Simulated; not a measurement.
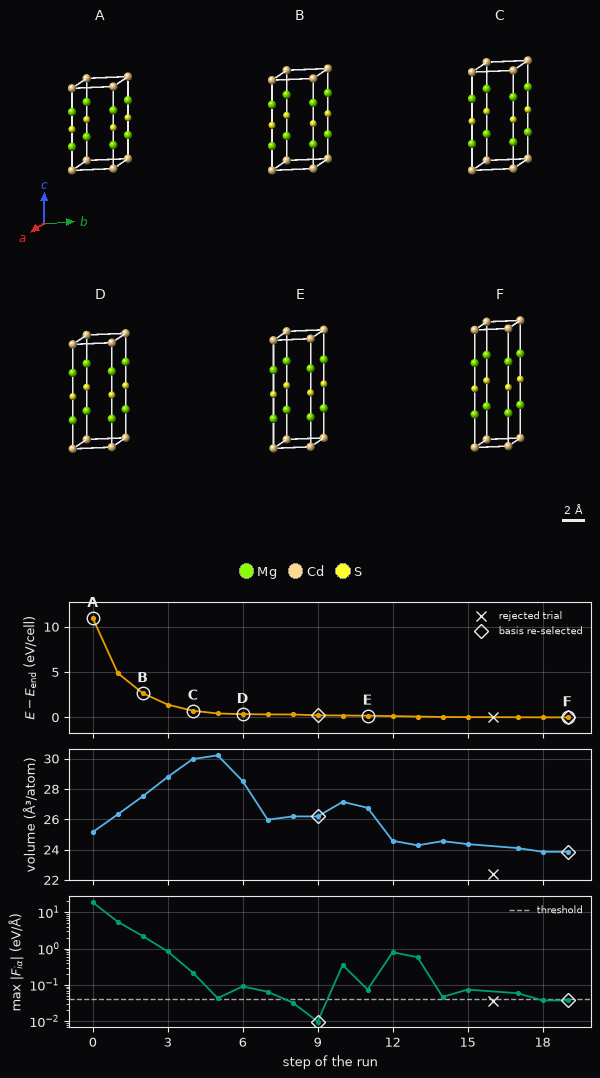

Frames of a relaxation of a crystal of Mg2CdS (a generated structure, set up in P6/mmm) (coarse preliminary run), marked on the history of the run. Style: ball-and-stick. Shown: the cell of the calculation, slightly off an axis.

Theory: DFT PBE, scalar-relativistic, plane waves, PAW. Set-up: plane-wave cutoff 420 eV; k-point mesh 6 × 6 × 2; occupations gaussian; smearing width 0.1 eV; no spin polarisation; cell and atoms relaxed; force threshold 0.04 eV/Å; at most 70 steps.

> What happens along the run?

The largest moves relative to the cell, 0.068 Å, are those of Mg atoms. S and Cd stay in place. The drawn cell changes as follows: a = b 3.857 → 3.138 Å (−18.6 %), c 7.813 → 11.192 Å (+43.3 %); the volume changes by −5.2 %. Some distances before and after: Cd–Mg 2.248 → 3.152 Å, Mg–S 1.659 → 2.444 Å. The space group stays P6/mmm (No. 191). After 16 accepted moves (19 points after the start) the energy has fallen by 10.964 eV per cell of the calculation. Largest force component: 19 eV/Å at the start, 0.037 eV/Å at the end. The pressure goes from 48.70 to −0.16 GPa. The line search rejected the trial step at point 16 of the run, counted from 0. At 2 points the geometry stayed and the basis and grid were re-selected for the new cell (energy shift of 0.101 eV per cell of the calculation at most each time). The run took 57 s on 1 thread of Arm Neoverse V1 (shared host), peak memory 0.36 GiB. Energy changes below include the shifts from bases selected anew. From step 0 to 2: Mg atoms move most (0.14 Å), volume +9.4 %, energy −8.296 eV per cell of the calculation. From step 2 to 4: volume +8.9 %, energy −1.936 eV per cell of the calculation. From step 4 to 6: Mg atoms move most (0.03 Å), volume −4.9 %, energy −0.379 eV per cell of the calculation. From step 6 to 11: Mg atoms move most (0.02 Å), volume −6.2 %, energy −0.172 eV per cell of the calculation. From step 11 to 19: Mg atoms move most (0.08 Å), volume −10.8 %, energy −0.181 eV per cell of the calculation.

Limits of the set-up: the k-point mesh may be coarse for a cell with partly filled bands; without a dispersion correction the spacing of layers or molecules that only dispersion holds together is unreliable.
